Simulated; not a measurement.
# Hg: one candidate structure

Where does Hg go from the start given, trigonal selenium type (P3_121, No. 152)?

Method: DFT PBE, scalar-relativistic, plane waves, PAW.

## (1) Starting point

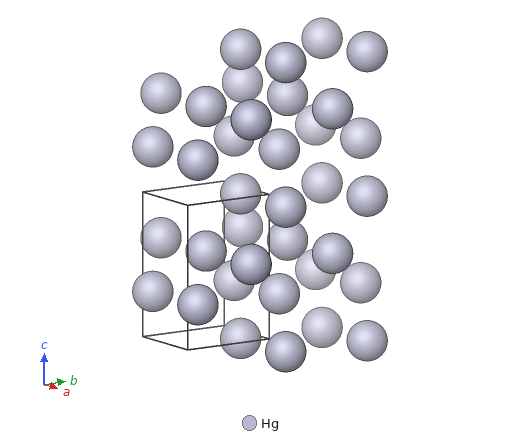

Start, viewed slightly off an axis; mercury light grey. 2×2×2 cells are drawn. Atoms on the faces are drawn again on the opposite ones.

As a file:

```cif
data_structure
_symmetry_space_group_name_H-M 'P3_121'
_symmetry_Int_Tables_number 152
_cell_length_a 4.6225
_cell_length_b 4.6225
_cell_length_c 5.2444
_cell_angle_alpha 90.000
_cell_angle_beta 90.000
_cell_angle_gamma 120.000
_cell_volume 97.05
loop_
_atom_site_label
_atom_site_type_symbol
_atom_site_symmetry_multiplicity
_atom_site_Wyckoff_symbol
_atom_site_fract_x
_atom_site_fract_y
_atom_site_fract_z
_atom_site_occupancy
Hg1 Hg 3 a 0.22540 0.00000 0.33333 1
```

## (2) A first look at the start

input.yaml reads:

```yaml
crystal:
  lattice:
    - [4.6224968615, 0.0, 0.0]
    - [-2.3112484308, 4.003199711, 0.0]
    - [0.0, 0.0, 5.2443774268]
  atoms:
    - { symbol: Hg, position: [0.2254, 0.0, 0.3333333333] }
    - { symbol: Hg, position: [0.0, 0.2254, 0.6666666667] }
    - { symbol: Hg, position: [0.7746, 0.7746, 0.0] }
basis:
  ecutwfc: 420
kpoints:
  mp_grid: { grid: [6, 6, 4] }
hamiltonian:
  xc: pbe
scf:
  occupations: { method: gaussian, width: 0.1 }
  lower_state_search: "off"
output:
  forces: true
  stress: true
  eigenvalues: true
```

The program printed, shortened:

```text
Warning: RAYON_NUM_THREADS=1 ignored (pool sized by the plan → 1); use --threads N
[...]
Pseudopotentials: kind: paw
Pseudopotential: Hg, paw, valence charge 20, recommended cutoff 420 eV (normal), Hg.paw
Functional definition: PBE
[...]
Crystal: 3 atoms, lattice volume = 97.046 Å³
Basis set: ecut = 420 eV, 1907 PW (Γ), exchange–correlation on 64×64×72 points (8 copies of the dense FFT grid, shifted against one another)
Bands: 36, of which v1, the nominal top of the filled ones, is band 30 counted from 1 (29 counted from 0)
Symmetry: 6 space group operations
Space group: P3121 (ITA 152), of the structure as read, at distance tolerance 4.6e-5 Å
k-points: 24 of 144 (time reversal used)
[...]
SCF iter   1: F=—  HF=-41438.703892 eV  |F-HF|=—  |Δ(HF+E_count)|=         —  Δρ=1.16e-3  dr2=9.09e-4  ethr=1.77e-3  ⟨swp⟩=6.2  Hψ=3630  notcnv=0
[...]
SCF iter   6: F=-41438.704726 eV  HF=-41438.704726 eV  |F-HF|=6.49e-9  |Δ(HF+E_count)|=   7.63e-8  Δρ=2.49e-6  dr2=6.72e-9  ethr=1.67e-10  ⟨swp⟩=8.5  Hψ=3565  notcnv=0
[...]
SCF converged after 6 iterations
Free energy (F): -41438.704726 eV
[...]
E sigma→0 (E₀):  -41438.701663 eV
Entropy (-TS):   -0.006128 eV (-2.043 meV/atom)
Fermi energy:    9.876851 eV
[...]
--- Forces (eV/Å), atoms counted from 1 ---
  atom   1  Hg     3.46865426     0.00000000    -0.00000000
  atom   2  Hg    -1.73432713     3.00394271     0.00000000
  atom   3  Hg    -1.73432713    -3.00394271    -0.00000000
[...]
--- Stress (GPa, compression-positive) ---
        6.393334      -0.000000       0.000000
       -0.000000       6.393334       0.000000
        0.000000       0.000000      15.854191
  P = ⅓ Tr σ = 9.5470 GPa (95.470 kbar)
--- Band table (eV; the first three rows and the last of 24) ---
[...]
```

Run time: 6.8 s. Hardware: 1 thread of an Arm CPU, shared host; peak memory 0.32 GiB.

Read-out: pressure 9.5 GPa, largest force 3.47 eV/Å, gap on this mesh none (metal). With stress or forces this large, a rough relaxation on a coarse mesh goes ahead of the careful one.

## (3) Coarse relaxation

Edit input.yaml of step 2 so:

```diff
@@ -22 +22,6 @@
   eigenvalues: true
+relax:
+  adjacent_minimum: "off"
+  f_tol: 0.04
+  max_steps: 70
+  cell: { stress_tol: 0.4 }
```

The program printed:

```text
Warning: RAYON_NUM_THREADS=1 ignored (pool sized by the plan → 1); use --threads N
Engine: dft, aarch64-unknown-linux-gnu
[... 3 set-up lines as earlier in the session ...]
  parameter kappa = 0.804
  parameter beta = 0.06672455060314922
  exchange = pbe_x(kappa = kappa, mu = beta*pi^2/3)
  correlation = pbe_c(beta = beta)
Crystal: 3 atoms, lattice volume = 97.046 Å³
Basis set: ecut = 420 eV, 1907 PW (Γ), exchange–correlation on 64×64×72 points (8 copies of the dense FFT grid, shifted against one another)
Bands: 36, of which v1, the nominal top of the filled ones, is band 30 counted from 1 (29 counted from 0)
[... 2 set-up lines as earlier in the session ...]
k-points: 24 of 144 (time reversal used)
Non-local potential: Hg, projectors of the file, l = 0: 3, l = 1: 2, l = 2: 2, l = 3: 1
PAW form: soft (Blöchl's): semilocal exchange-correlation on the pseudo side does not see the compensation charge
PAW one-centre angular grid: Hg, 590 points (default); XC on 64 Gauss nodes
Initial density: superposition of atomic densities (neutral atoms: chi_scale 0, normalization atom), corrected by the library's trained network
Initial wavefunctions: pseudopotential atomic-orbital guess
Functional: x = pbe(κ = 0.804, μ = 0.2195149727645171), c = pbe(β = 0.06672455060314922)
SCF iter   1: F=—  HF=-41438.703892 eV  |F-HF|=—  |Δ(HF+E_count)|=         —  Δρ=1.16e-3  dr2=9.09e-4  ethr=1.77e-3  ⟨swp⟩=6.2  Hψ=3630  notcnv=0
preconditioner: auto → LDOS  [metal: Δε(μ)=0.083 eV  Ē_g=10.586 eV  σ=0.100 eV  W_gap=0.44  n_scr=22 (ndim 8)  ℏωp=22.6 eV  f_vac=0.133  D(μ)=1.21/eV (n_scr^D=2)  β→1.0]
SCF iter   2: F=—  HF=-41438.704839 eV  |F-HF|=—  |Δ(HF+E_count)|=   9.48e-4  Δρ=7.40e-4  dr2=4.89e-4  ethr=1.52e-6  ⟨swp⟩=2.0  Hψ=1667  notcnv=0  defer=1
SCF iter   3: F=—  HF=-41438.704713 eV  |F-HF|=—  |Δ(HF+E_count)|=   1.26e-4  Δρ=1.94e-4  dr2=3.04e-5  ethr=8.15e-7  ⟨swp⟩=2.5  Hψ=1417  notcnv=0  defer=1
SCF iter   4: F=—  HF=-41438.704724 eV  |F-HF|=—  |Δ(HF+E_count)|=   1.11e-5  Δρ=2.99e-5  dr2=8.13e-7  ethr=5.06e-8  ⟨swp⟩=2.0  Hψ=1396  notcnv=0  defer=1
SCF iter   5: F=—  HF=-41438.704726 eV  |F-HF|=—  |Δ(HF+E_count)|=   2.00e-6  Δρ=1.46e-5  dr2=2.82e-7  ethr=1.35e-9  ⟨swp⟩=2.0  Hψ=1264  notcnv=0  defer=1
SCF iter   6: F=-41438.704726 eV  HF=-41438.704726 eV  |F-HF|=6.47e-9  |Δ(HF+E_count)|=   7.62e-8  Δρ=2.48e-6  dr2=6.71e-9  ethr=1.67e-10  ⟨swp⟩=8.5  Hψ=3567  notcnv=0
SCF 1 converged in 6 iterations: F = -41438.704726 eV  dr2 = 6.71e-9
relax step   1: F+E_penalty+E_count = -41438.70472641 eV  Δ(F+E_penalty+E_count) = +0.000e0 eV  max|allowed force component| = 3.469e0 eV/Å  Δτ_max = 0.0000 Å  P = +9.547 GPa  Ω = 97.046 Å³  (6 SCF iters, dr2 threshold 1.00e-7 eV, accepted)
Crystal: 3 atoms, lattice volume = 100.273 Å³
Basis set: ecut = 420 eV, 1955 PW (Γ), exchange–correlation on 64×64×72 points (8 copies of the dense FFT grid, shifted against one another)
Initial density: handed on by an earlier stage of this run
Initial wavefunctions: those handed on with the density
iter 1 solved again at ethr=8.13e-5 eV; its pass at ethr=3.10e-3 eV (dr2=4.88e-2 eV) is discarded
SCF iter   1: F=—  HF=-41440.004379 eV  |F-HF|=—  |Δ(HF+E_count)|=         —  Δρ=7.01e-3  dr2=4.96e-2  ethr=8.13e-5  ⟨swp⟩=1.1  Hψ=4237  notcnv=0
preconditioner: auto → LDOS  [insulator: Δε(μ)=0.222 eV  Ē_g=10.212 eV  σ=0.100 eV  W_gap=0.63  n_scr=22 (ndim 8)  ℏωp=22.2 eV  f_vac=0.121  D(μ)=1.35/eV (n_scr^D=2)  ε∞_Penn≈5.7  β→1.0]
SCF iter   2: F=—  HF=-41440.006093 eV  |F-HF|=—  |Δ(HF+E_count)|=   1.71e-3  Δρ=6.31e-3  dr2=4.47e-2  ethr=8.13e-5  ⟨swp⟩=2.5  Hψ=1657  notcnv=0
SCF iter   3: F=—  HF=-41439.992480 eV  |F-HF|=—  |Δ(HF+E_count)|=   1.36e-2  Δρ=8.12e-4  dr2=6.73e-4  ethr=7.45e-5  ⟨swp⟩=2.0  Hψ=1470  notcnv=0  defer=1
SCF iter   4: F=—  HF=-41439.992446 eV  |F-HF|=—  |Δ(HF+E_count)|=   3.41e-5  Δρ=1.63e-4  dr2=3.26e-5  ethr=1.12e-6  ⟨swp⟩=2.4  Hψ=1453  notcnv=0  defer=1
SCF iter   5: F=—  HF=-41439.992441 eV  |F-HF|=—  |Δ(HF+E_count)|=   5.33e-6  Δρ=1.10e-4  dr2=1.47e-5  ethr=5.43e-8  ⟨swp⟩=2.0  Hψ=1449  notcnv=0  defer=1
SCF iter   6: F=—  HF=-41439.992438 eV  |F-HF|=—  |Δ(HF+E_count)|=   3.07e-6  Δρ=2.47e-5  dr2=3.42e-7  ethr=2.44e-8  ⟨swp⟩=2.0  Hψ=1263  notcnv=0  defer=1
SCF iter   7: F=-41439.992438 eV  HF=-41439.992438 eV  |F-HF|=1.23e-8  |Δ(HF+E_count)|=   4.28e-7  Δρ=2.94e-6  dr2=6.18e-9  ethr=5.00e-10  ⟨swp⟩=8.5  Hψ=3597  notcnv=0
SCF 2 converged in 7 iterations: F = -41439.992438 eV  dr2 = 6.18e-9
relax step   2: F+E_penalty+E_count = -41439.99243822 eV  Δ(F+E_penalty+E_count) = -1.288e0 eV  max|allowed force component| = 9.209e-1 eV/Å  Δτ_max = 0.1949 Å  P = +1.131 GPa  Ω = 100.273 Å³  energy of the carried Pulay correction = -8.679e-4 eV  (7 SCF iters, dr2 threshold 3.00e-7 eV, accepted)
Crystal: 3 atoms, lattice volume = 96.640 Å³
iter 1 solved again at ethr=9.97e-6 eV; its pass at ethr=3.10e-3 eV (dr2=5.98e-3 eV) is discarded
SCF iter   1: F=—  HF=-41440.200931 eV  |F-HF|=—  |Δ(HF+E_count)|=         —  Δρ=3.11e-3  dr2=5.87e-3  ethr=9.97e-6  ⟨swp⟩=2.2  Hψ=4548  notcnv=0
preconditioner: auto → LDOS  [insulator: Δε(μ)=0.171 eV  Ē_g=10.204 eV  σ=0.100 eV  W_gap=0.56  n_scr=22 (ndim 8)  ℏωp=22.7 eV  f_vac=0.104  D(μ)=1.22/eV (n_scr^D=2)  ε∞_Penn≈5.9  β→1.0]
SCF iter   2: F=—  HF=-41440.201726 eV  |F-HF|=—  |Δ(HF+E_count)|=   7.94e-4  Δρ=1.61e-3  dr2=4.37e-3  ethr=9.79e-6  ⟨swp⟩=2.0  Hψ=1506  notcnv=0
SCF iter   3: F=—  HF=-41440.200448 eV  |F-HF|=—  |Δ(HF+E_count)|=   1.28e-3  Δρ=3.77e-4  dr2=1.43e-4  ethr=7.29e-6  ⟨swp⟩=2.0  Hψ=1294  notcnv=0
SCF iter   4: F=—  HF=-41440.200459 eV  |F-HF|=—  |Δ(HF+E_count)|=   1.11e-5  Δρ=5.84e-5  dr2=4.51e-6  ethr=2.38e-7  ⟨swp⟩=2.0  Hψ=1294  notcnv=0
SCF iter   5: F=—  HF=-41440.200462 eV  |F-HF|=—  |Δ(HF+E_count)|=   3.30e-6  Δρ=4.02e-5  dr2=1.31e-6  ethr=7.52e-9  ⟨swp⟩=2.0  Hψ=1297  notcnv=0
SCF iter   6: F=-41440.200462 eV  HF=-41440.200462 eV  |F-HF|=3.42e-8  |Δ(HF+E_count)|=   2.82e-7  Δρ=5.95e-6  dr2=3.25e-8  ethr=5.00e-10  ⟨swp⟩=3.7  Hψ=3496  notcnv=0
SCF 3 converged in 6 iterations: F = -41440.200462 eV  dr2 = 3.25e-8
relax step   3: F+E_penalty+E_count = -41440.20046177 eV  Δ(F+E_penalty+E_count) = -2.080e-1 eV  max|allowed force component| = 4.826e-1 eV/Å  Δτ_max = 0.1098 Å  P = +0.051 GPa  Ω = 96.640 Å³  energy of the carried Pulay correction = +1.113e-4 eV  (6 SCF iters, dr2 threshold 3.00e-7 eV, accepted)
[... 11 lines left out ...]
relax step   4: F+E_penalty+E_count = -41440.34948846 eV  Δ(F+E_penalty+E_count) = -1.490e-1 eV  max|allowed force component| = 4.921e-3 eV/Å  Δτ_max = 0.1915 Å  P = -0.483 GPa  Ω = 89.621 Å³  energy of the carried Pulay correction = +2.111e-3 eV  (6 SCF iters, dr2 threshold 3.00e-7 eV, accepted)
[... 10 lines left out ...]
relax step   5: F+E_penalty+E_count = -41440.35766032 eV  Δ(F+E_penalty+E_count) = -8.172e-3 eV  max|allowed force component| = 2.268e-3 eV/Å  Δτ_max = 0.0016 Å  P = -0.246 GPa  Ω = 87.346 Å³  energy of the carried Pulay correction = +2.792e-3 eV  (5 SCF iters, dr2 threshold 3.00e-7 eV, accepted)
[... 12 lines left out ...]
relax step   6: F+E_penalty+E_count = -41440.34594665 eV  Δ(F+E_penalty+E_count) = +1.171e-2 eV  max|allowed force component| = 1.160e-2 eV/Å  Δτ_max = 0.0032 Å  P = +1.189 GPa  Ω = 82.489 Å³  energy of the carried Pulay correction = +4.304e-3 eV  (7 SCF iters, rejected (line search))
[... 12 lines left out ...]
relax step   7: F+E_penalty+E_count = -41440.36019492 eV  Δ(F+E_penalty+E_count) = -2.535e-3 eV  max|allowed force component| = 2.751e-3 eV/Å  Δτ_max = 0.0002 Å  P = -0.077 GPa  Ω = 86.339 Å³  energy of the carried Pulay correction = +3.099e-3 eV  (7 SCF iters, accepted)
Basis set: ecut = 420 eV, 1715 PW (Γ), exchange–correlation on 60×60×72 points (8 copies of the dense FFT grid, shifted against one another)
Initial wavefunctions: pseudopotential atomic-orbital guess (no wavefunctions were taken with the density)
iter 1 solved again at ethr=2.64e-8 eV; its pass at ethr=3.10e-3 eV (dr2=1.58e-5 eV) is discarded
SCF iter   1: F=—  HF=-41440.357579 eV  |F-HF|=—  |Δ(HF+E_count)|=         —  Δρ=2.87e-4  dr2=1.10e-5  ethr=2.64e-8  ⟨swp⟩=3.3  Hψ=5404  notcnv=0
preconditioner: auto → LDOS  [insulator: Δε(μ)=0.189 eV  Ē_g=10.685 eV  σ=0.100 eV  W_gap=0.58  n_scr=22 (ndim 8)  ℏωp=24.0 eV  f_vac=0.060  D(μ)=0.71/eV (n_scr^D=2)  ε∞_Penn≈6.0  β→1.0]
SCF iter   2: F=—  HF=-41440.357583 eV  |F-HF|=—  |Δ(HF+E_count)|=   3.67e-6  Δρ=8.02e-5  dr2=3.90e-6  ethr=1.83e-8  ⟨swp⟩=2.0  Hψ=1583  notcnv=0
SCF iter   3: F=—  HF=-41440.357583 eV  |F-HF|=—  |Δ(HF+E_count)|=   2.75e-7  Δρ=3.82e-5  dr2=1.20e-6  ethr=6.49e-9  ⟨swp⟩=2.5  Hψ=1531  notcnv=0
SCF iter   4: F=—  HF=-41440.357583 eV  |F-HF|=—  |Δ(HF+E_count)|=   3.50e-7  Δρ=1.08e-5  dr2=9.47e-8  ethr=2.00e-9  ⟨swp⟩=2.0  Hψ=1202  notcnv=0
SCF iter   5: F=—  HF=-41440.357582 eV  |F-HF|=—  |Δ(HF+E_count)|=   2.97e-8  Δρ=1.68e-6  dr2=2.11e-9  ethr=1.58e-10  ⟨swp⟩=2.0  Hψ=1253  notcnv=0
SCF iter   6: F=-41440.357582 eV  HF=-41440.357582 eV  |F-HF|=2.18e-11  |Δ(HF+E_count)|=  7.06e-10  Δρ=1.56e-7  dr2=1.45e-11  ethr=3.20e-12  ⟨swp⟩=4.2  Hψ=2848  notcnv=0
SCF 8 converged in 6 iterations: F = -41440.357582 eV  dr2 = 1.45e-11
relax step   8: F+E_penalty+E_count = -41440.35758248 eV  Δ(F+E_penalty+E_count) = +2.612e-3 eV  max|allowed force component| = 2.754e-3 eV/Å  Δτ_max = 0.0000 Å  P = -0.091 GPa  Ω = 86.339 Å³  stress off target by 1.37e-1 GPa  SCF on the basis re-selected at this cell (its energy is not comparable with the rows above)  (6 SCF iters)
basis re-selected at this cell: Δ(F+E_penalty+E_count) = +2.612e-3 eV, ΔP = -0.015 GPa vs the last step (what re-selecting the basis moved, of the pressure what is left beyond the Pulay correction that the steps carried, after the strain that the cell walked since its last selection, with what the two solves' SCF thresholds leave and, on support functions, any second-order correction that the steps lacked; it is no measure of the basis error at this ecutwfc). The dense FFT grid was sized anew with the basis: this SCF ran on 30×30×36 points, the steps before it on 32×32×36, so part of this shift can come from that change (see relax.cell in the input reference). This SCF's stress stands 1.37e-1 GPa from its target on what of the cell is left free (relax.cell.stress_tol is 4.00e-1 GPa) and its largest allowed force component is 2.75e-3 eV/Å (relax.f_tol is 4.00e-2 eV/Å): within both
SCF converged after 6 iterations
Free energy (F): -41440.357582 eV
Harris-Foulkes:  -41440.357582 eV  (|F-HF|=2.18e-11)
Internal energy: -41440.354011 eV  (E = F + TS)
E sigma→0 (E₀):  -41440.355797 eV
Entropy (-TS):   -0.003572 eV (-1.191 meV/atom)
Fermi energy:    11.218693 eV
--- Per-component energies (eV) ---
  E_band       = -1360.391939
  E_kinetic    = 1812.146403
  E_local      = -8674.127689  (includes V_loc(G=0)·N_el)
  E_nonlocal   = 216.842702
  E_hartree    = 3699.921869
  E_xc         = -661.171554
  E_vxc        = -786.523266  (∫ρ·V_xc dr)
  E_paw        = -29834.790082  (= ΣΔE_a)
  E_vpaw       = -1328.576145  (= ΣTr[D̂ρ^β])
  E_aug_tail   = 0.002751  (compensation charges beyond the density's cutoff)
  E_ewald      = -7999.178410
  E_smearing   = -0.003572  (= −TS)
  E_closure    = -0.000000  (closes the sum)
  Σ components = -41440.357582   (vs F -41440.357582, Δ=0.00e0)
--- Forces (eV/Å), atoms counted from 1 ---
  atom   1  Hg     0.00275421     0.00000000     0.00000000
  atom   2  Hg    -0.00137711     0.00238522     0.00000000
  atom   3  Hg    -0.00137711    -0.00238522    -0.00000000
  max |Σ_I F_I| component: 2.17e-19 eV/Å
--- Stress (GPa, compression-positive) ---
       -0.136964       0.000000      -0.000000
        0.000000      -0.136964      -0.000000
       -0.000000      -0.000000      -0.000360
  P = ⅓ Tr σ = -0.0914 GPa (-0.914 kbar)
--- Band table (eV; the first three rows and the last of 24) ---
  k-point 0: bands = ["-103.3125", "-103.3105", "-103.3105", "-51.7622", "-51.7622", "-51.7622", "-51.7619", "-51.7619", "-51.7619", "-51.7390", "-51.7390", "-51.7389", "3.4951", "3.6598", "3.6598", "4.3663", "4.3663", "4.4987", "4.4991", "4.4991", "4.4994", "5.3201", "5.3220", "5.3220", "5.3240", "5.5028", "5.5028", "5.5029", "9.5844", "9.5844", "16.7323", "16.7380", "16.7380", "16.7437", "17.7514", "17.7514"]
  k-point 1: bands = ["-103.3123", "-103.3112", "-103.3100", "-51.7676", "-51.7676", "-51.7675", "-51.7545", "-51.7544", "-51.7544", "-51.7411", "-51.7411", "-51.7410", "3.7804", "3.7804", "3.8647", "4.1888", "4.2320", "4.2320", "4.6332", "4.6332", "4.6413", "4.9140", "4.9140", "5.4207", "5.4269", "5.4269", "5.8565", "5.8565", "7.0708", "12.5990", "16.1839", "16.1840", "17.5985", "17.5985", "17.7364", "17.7892"]
  k-point 2: bands = ["-103.3118", "-103.3118", "-103.3098", "-51.7696", "-51.7696", "-51.7695", "-51.7468", "-51.7468", "-51.7468", "-51.7467", "-51.7467", "-51.7467", "4.1275", "4.1289", "4.1289", "4.1303", "4.1308", "4.1308", "4.1320", "4.7170", "4.7170", "5.2078", "5.2085", "5.2085", "5.2091", "5.4531", "5.4531", "6.0761", "6.0761", "15.4399", "15.9793", "15.9793", "15.9864", "18.4070", "18.4070", "18.7844"]
  k-point 23: bands = ["-103.3112", "-103.3112", "-103.3111", "-51.7739", "-51.7739", "-51.7739", "-51.7449", "-51.7449", "-51.7449", "-51.7447", "-51.7446", "-51.7446", "4.2488", "4.2518", "4.2518", "4.5955", "4.5955", "4.5955", "4.6462", "4.6462", "4.6477", "4.7223", "4.7231", "4.7231", "5.2638", "5.2638", "5.2640", "9.0296", "9.0296", "9.0331", "11.2350", "11.2350", "11.2366", "21.6231", "21.6231", "21.6248"]
--- Relaxed structure (7 steps of the walk, 6 accepted, 1 SCFs on fresh bases) ---
  F+E_penalty+E_count = -41440.35758248 eV   max|allowed force component| = 2.754e-3 eV/Å   (the final SCF, on the basis selected at the relaxed cell)
  cell:  # Å, volume = 86.3393 Å³
    - [4.334553963363634, 2.706937766990467e-11, 8.637206319322885e-18]
    - [-2.1672769817052595, 3.7538338463338947, -1.7274412638552333e-17]
    - [9.799199698603747e-18, -1.697271175112812e-17, 5.306268250938918]
  atoms:
    - { symbol: Hg, position: [0.33305978470520436, -6.9037915354757726e-18, 0.33333333333333337] }
    - { symbol: Hg, position: [-2.7755575615639785e-17, 0.3330597847052044, 0.6666666666666667] }
    - { symbol: Hg, position: [0.6669402152947954, 0.6669402152947954, -3.511762748155742e-18] }
```

Run time: 69 s. Hardware: 1 thread of an Arm CPU, shared host; peak memory 0.35 GiB.

Step by step:

```csv
step,E - E(step 1) (eV/cell),largest force component (eV/Å),pressure (GPa),volume (Å³)
1,0.0000,3.4687,9.55,97.05
2,-1.2877,0.9209,1.13,100.27
3,-1.4957,0.4826,0.05,96.64
4,-1.6448,0.0049,-0.48,89.62
5,-1.6529,0.0023,-0.25,87.35
6,-1.6412,0.0116,1.19,82.49
7,-1.6555,0.0028,-0.08,86.34
8,-1.6529,0.0028,-0.09,86.34
```

Step 1 is the start. Step 8 repeats the geometry before it on a plane-wave basis chosen anew for that cell, so its energy need not be comparable with the rows above. The walk judges its steps with a correction for the finite basis (Pulay term) that this column leaves out, so accepted steps can climb here and lower ones be refused.

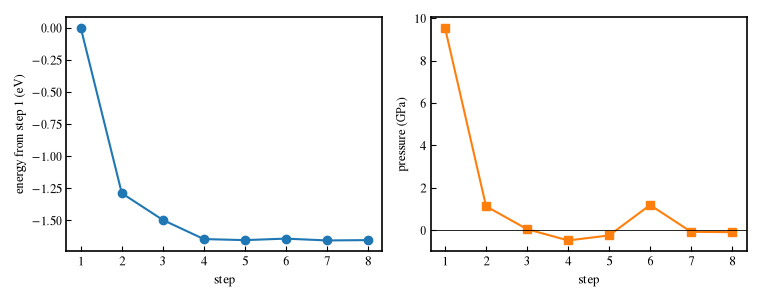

Energy and pressure along the relaxation.

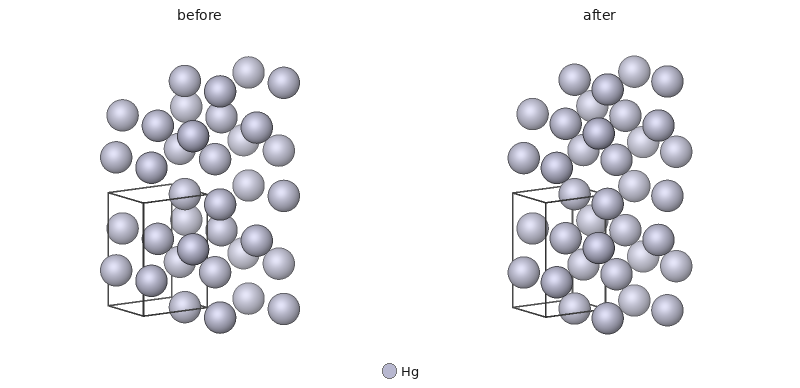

Before and after, at one scale.

|  | before | after | change |
| --- | --- | --- | --- |
| a (Å) | 4.622 | 4.335 | -6.2 % |
| b (Å) | 4.622 | 4.335 | -6.2 % |
| c (Å) | 5.244 | 5.306 | +1.2 % |
| volume (Å³/atom) | 32.35 | 28.78 | -11.0 % |
| shortest distance (Å) | 2.513 | 3.063 | +21.9 % |
| space group (0.01 Å) | P3_121 | Pm-3m | changed |

The run keeps the 6 symmetry operations of the start, so it could not have lowered the symmetry.

(Continued in part 2 of 2.)
